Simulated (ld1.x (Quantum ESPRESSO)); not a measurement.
# Pseudopotential generation for Eu: ultrasoft, LDA (PW92)

Task: generate the file, and judge it by its errors in other configurations, its logarithmic derivatives, its ghosts and its cutoff.

Method: ld1.x (Quantum ESPRESSO) 7.5, LDA (PW92), scalar-relativistic.

## Step 1: The design

Typed settings, in words:

| Item | Value |
| --- | --- |
| element | europium (Eu, Z = 63) |
| type | ultrasoft |
| frozen core | [Kr] 4d10 |
| valence charge | 17 |
| reference configuration | 4f6 5s2 5p6 5d0 6s0 6p0 (charge +3) |
| partial waves | 5s (bound): rcut 1.70, rcutus 2.05 bohr; 6s (bound, empty): rcut 1.70, rcutus 2.05 bohr; 5p (bound): rcut 2.05, rcutus 2.45 bohr; 6p (bound, empty): rcut 2.05, rcutus 2.45 bohr; 5d (bound, empty): rcut 1.55, rcutus 2.15 bohr; 5d channel at -1.05 Ry: rcut 1.55, rcutus 2.15 bohr; 4f (bound): rcut 0.95, rcutus 1.00 bohr; 4f channel at -1.7 Ry: rcut 0.95, rcutus 1.00 bohr |
| local potential | all-electron potential smoothed inside 2.35 bohr (lloc = -1) |
| core correction | not asked for |
| augmentation charge | PSQ, radius 0.70 bohr |

## Step 2: Generation

Contents of Eu.in:

```
 &input
   title='Eu', zed=63., rel=1, dft='PW', iswitch=3,
   config='[Xe] 4f6 5d0 6s0 6p0',
   nld=4, rlderiv=2.65, eminld=-7.0, emaxld=5.0, deld=0.02
 /
 &inputp
   pseudotype=3, tm=.true., lloc=-1, rcloc=2.35,
   nlcc=.false.,
   which_augfun='PSQ', rmatch_augfun=0.70,
   file_pseudopw='Eu.UPF', file_wfcaegen='ae.wfc', file_wfcncgen='nc.wfc', file_beta='beta', file_chi='chi', file_wfcusgen='us.wfc'
 /
8
5S  1  0   2.00   0.00  1.70  2.05  0.0
6S  2  0   0.00   0.00  1.70  2.05  0.0
5P  2  1   6.00   0.00  2.05  2.45  0.0
6P  3  1   0.00   0.00  2.05  2.45  0.0
5D  3  2   0.00   0.00  1.55  2.15  0.0
5D  3  2   0.00  -1.05  1.55  2.15  0.0
4F  4  3   6.00   0.00  0.95  1.00  0.0
4F  4  3   0.00  -1.70  0.95  1.00  0.0
 &test
   configts(1)='4f6 5s2 5p6 5d0 6s0 6p0'
 /
```

Command:

```
$ ld1.x < Eu.in > Eu.out
```

Output in Eu.out (without the banner and most projector matrices):

```text
     Program LD1 v.7.5
     --------------------------- All-electron run ----------------------------

     Eu
     scalar relativistic calculation

     atomic number is 63.00
     dft =PW   lsd =0 sic =0 latt =0  beta=0.20 tr2=1.0E-14
     Exchange-correlation= PW
                           (   1   4   0   0   0   0   0)
     mesh =1261 r(mesh) = 100.16965 a.u. xmin = -7.00 dx = 0.01250
     1 Ry =  13.60569312 eV, c = 137.03599908

     n l     nl                  e(Ry)          e(Ha)          e(eV)
     1 0     1S 1( 2.00)     -3554.1339     -1777.0670    -48356.4553
     2 0     2S 1( 2.00)      -585.6754      -292.8377     -7968.5193
     2 1     2P 1( 6.00)      -522.2897      -261.1449     -7106.1136
     3 0     3S 1( 2.00)      -130.7159       -65.3579     -1778.4801
     3 1     3P 1( 6.00)      -110.9908       -55.4954     -1510.1073
     4 0     4S 1( 2.00)       -27.7956       -13.8978      -378.1784
     4 1     4P 1( 6.00)       -21.2931       -10.6465      -289.7070
     3 2     3D 1(10.00)       -84.5594       -42.2797     -1150.4890
     5 0     5S 1( 2.00)        -5.3755        -2.6878       -73.1377
     5 1     5P 1( 6.00)        -3.7594        -1.8797       -51.1487
     4 2     4D 1(10.00)       -12.2301        -6.1150      -166.3983
     4 3     4F 1( 6.00)        -2.4574        -1.2287       -33.4347
     5 2     5D 1( 0.00)        -1.8200        -0.9100       -24.7627
     6 0     6S 1( 0.00)        -1.6339        -0.8169       -22.2297
     6 1     6P 1( 0.00)        -1.2370        -0.6185       -16.8306

     final scf error:  3.3E-15 reached in  32 iterations

     Etot =  -21670.246432 Ry,  -10835.123216 Ha, -294838.722856 eV

     Ekin =   23212.738338 Ry,   11606.369169 Ha,  315825.394374 eV
     Encl =  -52698.768020 Ry,  -26349.384010 Ha, -717003.265644 eV
     Eh   =    8282.957966 Ry,    4141.478983 Ha,  112695.384238 eV
     Exc  =    -467.174716 Ry,    -233.587358 Ha,   -6356.235824 eV

     normalization and overlap integrals

     s(1S/1S) =  1.000000  <r> =   0.0223  <r2> =    0.0007  r(max) =   0.0142
     s(2S/2S) =  1.000000  <r> =   0.0952  <r2> =    0.0107  r(max) =   0.0806
     s(2P/2P) =  1.000000  <r> =   0.0839  <r2> =    0.0086  r(max) =   0.0652
     s(3S/3S) =  1.000000  <r> =   0.2499  <r2> =    0.0713  r(max) =   0.2304
     s(3P/3P) =  1.000000  <r> =   0.2483  <r2> =    0.0714  r(max) =   0.2247
     s(4S/4S) =  1.000000  <r> =   0.5657  <r2> =    0.3612  r(max) =   0.5256
     s(4P/4P) =  1.000000  <r> =   0.5986  <r2> =    0.4077  r(max) =   0.5526
     s(3D/3D) =  1.000000  <r> =   0.2261  <r2> =    0.0601  r(max) =   0.1839
     s(5S/5S) =  1.000000  <r> =   1.3480  <r2> =    2.0397  r(max) =   1.2145
     s(5P/5P) =  1.000000  <r> =   1.5545  <r2> =    2.7281  r(max) =   1.3763
     s(4D/4D) =  1.000000  <r> =   0.6517  <r2> =    0.4928  r(max) =   0.5737
     s(4F/4F) =  1.000000  <r> =   0.8761  <r2> =    0.9895  r(max) =   0.5809
     s(5D/5D) =  1.000000  <r> =   2.1700  <r2> =    5.3881  r(max) =   1.8347
     s(6S/6S) =  1.000000  <r> =   3.1088  <r2> =   10.7623  r(max) =   2.8773
     s(6P/6P) =  1.000000  <r> =   3.6737  <r2> =   15.0796  r(max) =   3.3850

     ------------------------ End of All-electron run ------------------------

     --------------------- Generating US pseudopotential ---------------------

      Generating local potential from pseudized AE potential:
      Matching radius rcloc =   2.3500

      Local pseudo, rcloc= 2.356 Estimated cut-off energy=     4.15 Ry
      Wfc-us  5S rcutus= 2.028  Estimated cut-off energy=    13.24 Ry
      Wfc-us  6S rcutus= 2.028  Estimated cut-off energy=    26.53 Ry
      Wfc-us  5P rcutus= 2.477  Estimated cut-off energy=    14.05 Ry
      Wfc-us  6P rcutus= 2.477  Estimated cut-off energy=    26.39 Ry
      Wfc-us  5D rcutus= 2.132  Estimated cut-off energy=    24.94 Ry
      Wfc-us  5D rcutus= 2.132  Estimated cut-off energy=    27.00 Ry
      Wfc-us  4F rcutus= 1.007  Estimated cut-off energy=   154.60 Ry
      Wfc-us  4F rcutus= 1.007  Estimated cut-off energy=   158.80 Ry

     Q pseudized with Bessel functions
     Expected ecutrho=    1118.3601 due to l1=  3   l2=  3

     ------------------- End of pseudopotential generation -------------------

     [... the all-electron block is printed once more ...]


     Computing logarithmic derivative in   2.65285
     Computing logarithmic derivative in   2.65285
     Computing the partial wave expansion
     R is outside the sphere for l=    0 j= 0.00
     R is outside the sphere for l=    0 j= 0.00
     R is outside the sphere for l=    1 j= 0.00
     R is outside the sphere for l=    1 j= 0.00
     R is outside the sphere for l=    2 j= 0.00
     R is outside the sphere for l=    2 j= 0.00
     R is outside the sphere for l=    3 j= 0.00
     R is outside the sphere for l=    3 j= 0.00

     ---------------------- Testing the pseudopotential ----------------------

     Eu
     scalar relativistic calculation

     atomic number is 63.00   valence charge is 17.00
     dft =PW   lsd =0 sic =0 latt =0  beta=0.20 tr2=1.0E-14
     mesh =1261 r(mesh) = 100.16965 xmin = -7.00 dx = 0.01250

     n l     nl             e AE (Ry)        e PS (Ry)    De AE-PS (Ry)
     4 3     4F   1( 6.00)       -2.45740       -2.45740        0.00000
     1 0     5S   1( 2.00)       -5.37552       -5.37552       -0.00000
     2 1     5P   1( 6.00)       -3.75936       -3.75936       -0.00000
     3 2     5D   1( 0.00)       -1.82003       -1.82003        0.00000
     2 0     6S   1( 0.00)       -1.63385       -1.63385       -0.00000
     3 1     6P   1( 0.00)       -1.23703       -1.23703       -0.00000

     eps = 3.8E-15  iter =  5

     Etot =  -21670.246432 Ry,  -10835.123216 Ha, -294838.722856 eV
     Etotps =  -187.350659 Ry,     -93.675329 Ha,   -2549.035566 eV

     Ekin =     107.131089 Ry,      53.565544 Ha,    1457.592714 eV
     Encl =    -365.473594 Ry,    -182.736797 Ha,   -4972.521571 eV
     Ehrt =     145.215923 Ry,      72.607962 Ha,    1975.763291 eV
     Ecxc =     -18.896407 Ry,      -9.448204 Ha,    -257.098718 eV
     Epseu=     -55.327669 Ry,     -27.663834 Ha,    -752.771283 eV

     ---------------------- End of pseudopotential test ----------------------
```

Wall time 2.4 s (1 thread of Neoverse-V2, shared host). (Generation and the later configuration tests together.)

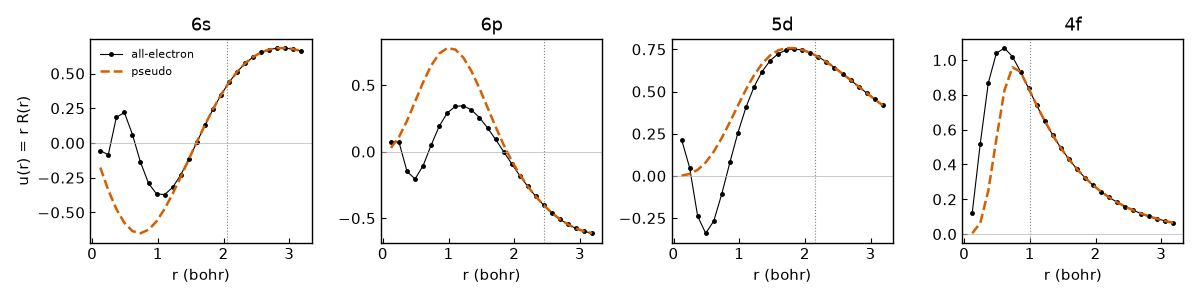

Bound waves of the atom and their pseudo partners (6s, 6p, 5d, 4f), with the matching radii dotted. The curves join 26 sampled radii, too few to resolve the innermost nodes.

## Step 3: Testing the new file in other configurations

Contents of Eu.test.in:

```
 &input
   title='Eu', zed=63., rel=1, dft='PW', iswitch=2,
   config='[Xe] 4f6 5d0 6s0 6p0'
 /
 &test
   file_pseudo='Eu.UPF', nconf=10,
   configts(1)='4f6 5s2 5p6 5d0 6s0 6p0',
   configts(2)='4f7 5s2 5p6 5d0 6s2 6p0',
   configts(3)='4f7 5s2 5p6 5d0 6s1 6p0',
   configts(4)='4f7 5s2 5p6 5d0 6s0 6p0',
   configts(5)='4f7 5s2 5p6 5d1 6s0 6p0',
   configts(6)='4f7 5s2 5p6 5d0 6s1.5 6p0',
   configts(7)='4f7 5s2 5p5 5d0 6s2 6p0',
   configts(8)='4f5 5s2 5p6 5d0 6s0 6p0',
   configts(9)='4f6 5s2 5p6 5d0 6s0 6p0', lsdts(9)=1,
   configts(10)='4f7 5s2 5p6 5d0 6s2 6p0', lsdts(10)=1
 /
```

Command:

```
$ ld1.x < Eu.test.in > Eu.test.out
```

Eu.test.out, the pseudopotential blocks, each with the warnings that came before it:

```text
     ---------------------- Testing the pseudopotential ----------------------

     Eu
     scalar relativistic calculation

     atomic number is 63.00   valence charge is 17.00
     dft =PW   lsd =0 sic =0 latt =0  beta=0.20 tr2=1.0E-14
     mesh =1261 r(mesh) = 100.16965 xmin = -7.00 dx = 0.01250

     n l     nl             e AE (Ry)        e PS (Ry)    De AE-PS (Ry)
     4 3     4F   1( 6.00)       -2.45740       -2.45740        0.00000
     1 0     5S   1( 2.00)       -5.37552       -5.37552       -0.00000
     2 1     5P   1( 6.00)       -3.75936       -3.75936       -0.00000
     3 2     5D   1( 0.00)       -1.82003       -1.82003        0.00000
     2 0     6S   1( 0.00)       -1.63385       -1.63385       -0.00000
     3 1     6P   1( 0.00)       -1.23703       -1.23703       -0.00000

     eps = 3.7E-15  iter =  5

     Etot =  -21670.246432 Ry,  -10835.123216 Ha, -294838.722857 eV
     Etotps =  -187.350659 Ry,     -93.675329 Ha,   -2549.035566 eV

     Ekin =     107.131089 Ry,      53.565544 Ha,    1457.592714 eV
     Encl =    -365.473594 Ry,    -182.736797 Ha,   -4972.521571 eV
     Ehrt =     145.215923 Ry,      72.607962 Ha,    1975.763291 eV
     Ecxc =     -18.896407 Ry,      -9.448204 Ha,    -257.098718 eV
     Epseu=     -55.327669 Ry,     -27.663834 Ha,    -752.771283 eV

     ---------------------- End of pseudopotential test ----------------------

     Warning: n=4, l=3 expected 0 nodes, found 1
     ---------------------- Testing the pseudopotential ----------------------

     Eu
     [...]
     n l     nl             e AE (Ry)        e PS (Ry)    De AE-PS (Ry)
     4 3     4F   1( 7.00)       -0.21445       -0.18435       -0.03010  !
     1 0     5S   1( 2.00)       -3.29236       -3.28153       -0.01082  !
     2 1     5P   1( 6.00)       -1.75480       -1.73165       -0.02316  !
     3 2     5D   1( 0.00)       -0.12587       -0.12500       -0.00087
     2 0     6S   1( 2.00)       -0.27670       -0.27676        0.00007
     3 1     6P   1( 0.00)       -0.09140       -0.08457       -0.00683  !

     eps = 7.3E-15  iter = 24

     Etot =  -21673.361122 Ry,  -10836.680561 Ha, -294881.100369 eV
     Etotps =  -190.431308 Ry,     -95.215654 Ha,   -2590.949944 eV
     dEtot_ae =      -3.114690 Ry
     dEtot_ps =      -3.080650 Ry,   Delta E=      -0.034040 Ry

     [...]
     ---------------------- End of pseudopotential test ----------------------

     Warning: n=3, l=1 expected 1 nodes, found 2
     ---------------------- Testing the pseudopotential ----------------------

     Eu
     [...]
     n l     nl             e AE (Ry)        e PS (Ry)    De AE-PS (Ry)
     4 3     4F   1( 7.00)       -0.67492       -0.64118       -0.03374  !
     1 0     5S   1( 2.00)       -3.75757       -3.74373       -0.01385  !
     2 1     5P   1( 6.00)       -2.21828       -2.19240       -0.02589  !
     3 2     5D   1( 0.00)       -0.54173       -0.53867       -0.00306
     2 0     6S   1( 1.00)       -0.64583       -0.64492       -0.00091
     3 1     6P   1( 0.00)       -0.40275       -0.45174        0.04899  !

     eps = 4.0E-15  iter = 15

     Etot =  -21672.903842 Ry,  -10836.451921 Ha, -294874.878758 eV
     Etotps =  -189.974265 Ry,     -94.987133 Ha,   -2584.731551 eV
     dEtot_ae =      -2.657410 Ry
     dEtot_ps =      -2.623607 Ry,   Delta E=      -0.033803 Ry

     [...]
     ---------------------- End of pseudopotential test ----------------------

     ---------------------- Testing the pseudopotential ----------------------

     Eu
     [...]
     n l     nl             e AE (Ry)        e PS (Ry)    De AE-PS (Ry)
     4 3     4F   1( 7.00)       -1.20862       -1.17159       -0.03703  !
     1 0     5S   1( 2.00)       -4.29760       -4.28076       -0.01683  !
     2 1     5P   1( 6.00)       -2.75379       -2.72525       -0.02854  !
     3 2     5D   1( 0.00)       -1.01304       -1.00752       -0.00552  !
     2 0     6S   1( 0.00)       -1.02694       -1.02569       -0.00125
     3 1     6P   1( 0.00)       -0.71703       -0.71703        0.00000

     eps = 9.6E-15  iter = 18

     Etot =  -21672.063311 Ry,  -10836.031655 Ha, -294863.442746 eV
     Etotps =  -189.134770 Ry,     -94.567385 Ha,   -2573.309640 eV
     dEtot_ae =      -1.816878 Ry
     dEtot_ps =      -1.784112 Ry,   Delta E=      -0.032767 Ry

     [...]
     ---------------------- End of pseudopotential test ----------------------

     ---------------------- Testing the pseudopotential ----------------------

     Eu
     [...]
     n l     nl             e AE (Ry)        e PS (Ry)    De AE-PS (Ry)
     4 3     4F   1( 7.00)       -0.54806       -0.51930       -0.02876  !
     1 0     5S   1( 2.00)       -3.62388       -3.61346       -0.01042  !
     2 1     5P   1( 6.00)       -2.09194       -2.06805       -0.02389  !
     3 2     5D   1( 1.00)       -0.45529       -0.45464       -0.00065
     2 0     6S   1( 0.00)       -0.58462       -0.58529        0.00067
     3 1     6P   1( 0.00)       -0.35612       -0.34484       -0.01128  !

     eps = 4.2E-16  iter = 15

     Etot =  -21672.786332 Ry,  -10836.393166 Ha, -294873.279955 eV
     Etotps =  -189.854954 Ry,     -94.927477 Ha,   -2583.108241 eV
     dEtot_ae =      -2.539900 Ry
     dEtot_ps =      -2.504295 Ry,   Delta E=      -0.035605 Ry

     [...]
     ---------------------- End of pseudopotential test ----------------------

     ---------------------- Testing the pseudopotential ----------------------

     Eu
     [...]
     n l     nl             e AE (Ry)        e PS (Ry)    De AE-PS (Ry)
     4 3     4F   1( 7.00)       -0.43396       -0.40200       -0.03197  !
     1 0     5S   1( 2.00)       -3.51410       -3.50177       -0.01234  !
     2 1     5P   1( 6.00)       -1.97597       -1.95145       -0.02452  !
     3 2     5D   1( 0.00)       -0.32439       -0.32248       -0.00191
     2 0     6S   1( 1.50)       -0.45553       -0.45514       -0.00040
     3 1     6P   1( 0.00)       -0.24072       -0.22990       -0.01082  !

     eps = 5.3E-16  iter = 13

     Etot =  -21673.178696 Ry,  -10836.589348 Ha, -294878.618338 eV
     Etotps =  -190.248900 Ry,     -95.124450 Ha,   -2588.468152 eV
     dEtot_ae =      -2.932264 Ry
     dEtot_ps =      -2.898242 Ry,   Delta E=      -0.034022 Ry

     [...]
     ---------------------- End of pseudopotential test ----------------------
```

4 tests gave no usable energy difference (4f7 5s2 5p5 5d0 6s2 6p0; 4f5 5s2 5p6 5d0 6s0 6p0); the test run stopped with "negative rho".

The tests as a table, with energies relative to 4f6 5s2 5p6 5d0 6s0 6p0. A star marks tests that logged a warning.

```csv
valence configuration,charge,ΔE all-electron (eV),error AE − PS (meV)
4f7 5s2 5p6 5d0 6s2 6p0 *,0,-42.378,-463
4f7 5s2 5p6 5d0 6s1 6p0 *,+1,-36.156,-460
4f7 5s2 5p6 5d0 6s0 6p0,+2,-24.720,-446
4f7 5s2 5p6 5d1 6s0 6p0,+1,-34.557,-484
4f7 5s2 5p6 5d0 6s1.5 6p0,+0.5,-39.895,-463
```

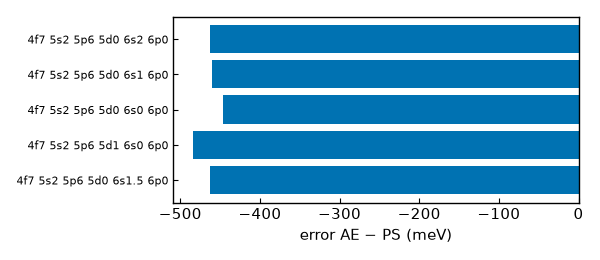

Error of the potential in each test configuration.

## Step 4: Scattering by logarithmic derivatives

Taken from the files of the generation run. The phase is arctan(r·u′/u) with u = r·R, unwrapped, with energies in Ry. A pole is an energy at which the radial function vanishes at the test radius. The pseudo phase is shifted by a multiple of π to meet the all-electron one at the reference energy. Levels narrower than the energy grid can be missing from the poles. Left out: s, p, where the overlap operator is not positive , so their phases aren't trusted. The last column is the largest difference on the grid between −1 and +1 Ry.

| channel | radius (bohr) | reference (Ry) | poles AE | poles PS | window around the reference with phases within 0.05 rad (Ry) | largest difference near zero (rad) |
| --- | --- | --- | --- | --- | --- | --- |
| d | 2.65 | -1.82 | -0.87 | -0.87 | the whole range | 0.000 |
| f | 2.65 | -2.46 | -2.42, 2.35 | -2.42, 2.42 | below 4.4 | 0.009 |

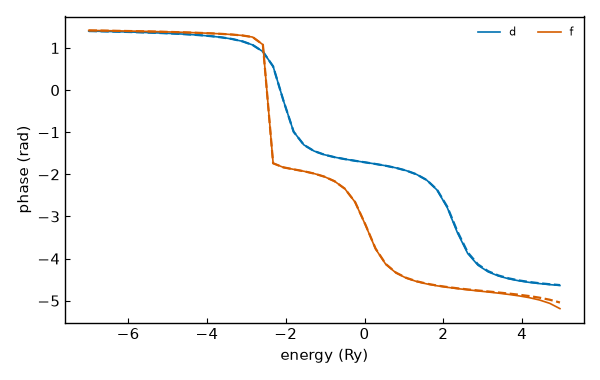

All-electron (solid) and pseudo (dashed) phases against energy.

## Step 5: Cutoff and ghost test in a Bessel basis

A separate test, outside the generator: the pseudo-atom's Hamiltonian at the reference potential is diagonalised in spherical Bessel functions j_l(qr) that vanish at 20 bohr, with q² up to the cutoff.

No cutoffs are read. The overlap operator is not positive in s, p (lowest eigenvalue -2.112), so the test is not defined there. The ghost test is not conclusive.

## Step 6: Outcome

| quantity | value |
| --- | --- |
| cutoffs | not determined |
| bound ghosts | not determined |
| largest test error (AE − PS) | -484 meV, for 4f7 5s2 5p6 5d1 6s0 6p0 (4 tests unsolved) |
| largest phase difference near zero energy, channels read | 0.009 rad |
| lowest eigenvalue of the overlap (Bessel basis) | -2.112 (s) |
| density cutoff estimated by the generator | 1118 Ry |

**Reading.** The overlap operator is not positive definite in s, p, so a plane-wave run would break down once the basis is large enough. The worst unpolarised test, 4f7 5s2 5p6 5d1 6s0 6p0, is off by 484 meV on 34.6 eV; by total energies transferability rates as poor. The test run broke off, so later configurations gave nothing; the verdict rests on few tests. No cutoffs are read. Ghosts could not be judged. Near zero energy the phases of the channels with partial waves that could be evaluated agree within 0.009 rad.
